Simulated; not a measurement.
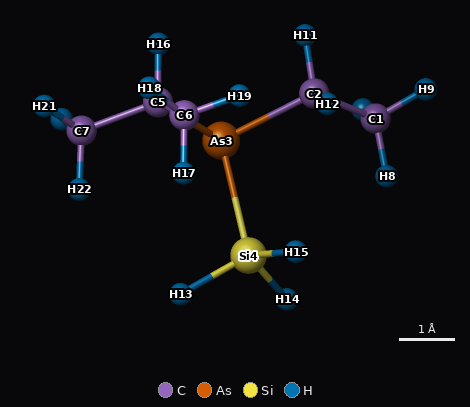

**Figure 1.** The structure (ball-and-stick view, seen at a tilt; atoms are numbered from 1 in the order of the input). Bond lengths as drawn: As–C 1.98 to 2.00 Å, As–Si 2.36 Å, C–C 1.52 Å, C–H 1.09 to 1.10 Å and H–Si 1.49 Å.

# Single-point calculation of C5H15AsSi (charge +1)

System: C5H15AsSi, charge +1, multiplicity 2.
Method: UHF/def2-TZVP.

The geometry comes from this level: PBE0-D4/def2-TZVP.

## Input
```yaml
crystal:
  periodic: [false, false, false]
  atoms:
    - {symbol: C, position_ang: [-0.832436, -2.638378, -1.437966]}
    - {symbol: C, position_ang: [-0.166019, -1.866386, -0.313287]}
    - {symbol: As, position_ang: [0.572909, -0.139027, -0.950395]}
    - {symbol: Si, position_ang: [-1.494754, 0.985771, -1.149760]}
    - {symbol: C, position_ang: [1.195855, 0.633719, 0.784284]}
    - {symbol: C, position_ang: [0.153472, 0.727928, 1.881512]}
    - {symbol: C, position_ang: [1.848356, 1.978901, 0.510807]}
    - {symbol: H, position_ang: [-1.706234, -2.108156, -1.826431]}
    - {symbol: H, position_ang: [-1.172294, -3.619049, -1.094086]}
    - {symbol: H, position_ang: [-0.147851, -2.797011, -2.274649]}
    - {symbol: H, position_ang: [0.686605, -2.423461, 0.085098]}
    - {symbol: H, position_ang: [-0.863198, -1.697378, 0.509442]}
    - {symbol: H, position_ang: [-1.293370, 2.455138, -1.017068]}
    - {symbol: H, position_ang: [-2.065092, 0.720220, -2.497920]}
    - {symbol: H, position_ang: [-2.496774, 0.550688, -0.134735]}
    - {symbol: H, position_ang: [1.972298, -0.077122, 1.090745]}
    - {symbol: H, position_ang: [-0.627426, 1.450213, 1.625788]}
    - {symbol: H, position_ang: [0.613447, 1.067951, 2.816174]}
    - {symbol: H, position_ang: [-0.329967, -0.229464, 2.083433]}
    - {symbol: H, position_ang: [2.630144, 1.904421, -0.248257]}
    - {symbol: H, position_ang: [2.299771, 2.380262, 1.423851]}
    - {symbol: H, position_ang: [1.113260, 2.710221, 0.162021]}
basis:
  gaussian: {orbitals: def2-TZVP}
total_charge: 1
magnetization: {spin_polarized: true, initial_magnetization: 1}
hamiltonian: {xc: {name: HF}}
correlation: {active_space: {window: {electrons: 2, orbitals: 1}}}
output: {forces: true}
```

Machine: 4 CPU threads and a GPU, shared host.

Launched with:
```bash
dft run in.yaml --threads 4 --pin off --events-out ev --progress --plain --max-ram 66560MiB --backend cuda --devices 0, --max-vram 37GiB
```

## The program's output
```
Error: invalid value for `correlation.active_space`: it starts from restricted Hartree–Fock orbitals; set hamiltonian.xc: hf without magnetization.spin_polarized
```

## What the run reported

- outcome: refused by the program

This input holds a deliberate fault: the active space doesn't fit the electrons and spin. The program refused the input: “invalid value for `correlation.active_space`: it starts from restricted Hartree–Fock orbitals; set hamiltonian.xc: hf without magnetization.spin_polarized”

Cost: the run behind this (22 atoms in its input) lasted 0.05 s of wall time on one NVIDIA H100 GPU, with 4 threads of AMD EPYC 7R13. The machine and GPU were shared, and the program was a development build.
